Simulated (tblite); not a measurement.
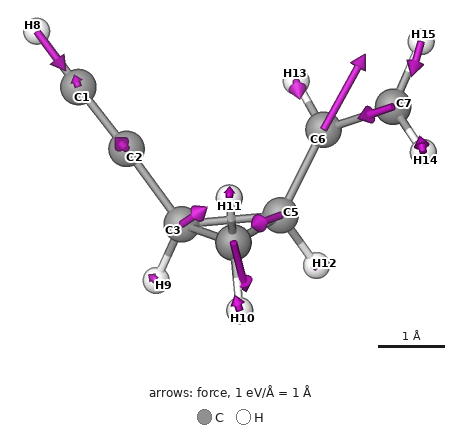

Starting geometry of C$_{7}$H$_{8}$ with the computed forces as purple arrows. A ball-and-stick model, seen at a tilt.

Method: GFN2-xTB geometry optimisation, gas phase in tblite. 

Is this structure relaxed? If not, where do the atoms go?

It isn't relaxed: the largest force vector, on a C atom, is 1.35 eV/Å. The final displacements have little in common with the starting forces (cosine between the two patterns 0.13). The atom that moves furthest after the best rigid fit is an H atom (1.73 Å). Largest moves by element: H 1.73 Å, C 0.58 Å. Near-neighbour distances that change, for instance: C–H 1.070 → 1.049 Å, C–H 1.098 → 1.082 Å, C–C 1.518 → 1.502 Å, C–C 1.336 → 1.323 Å. Bond angles that change, for instance: C–C–H 117.8° → 120.6°, C–C–C 117.1° → 119.4°, C–C–C 126.1° → 123.9°. Among other motions, torsion angles change about C–C by about 75°. The energy falls by 0.206 eV in 122 geometry steps.
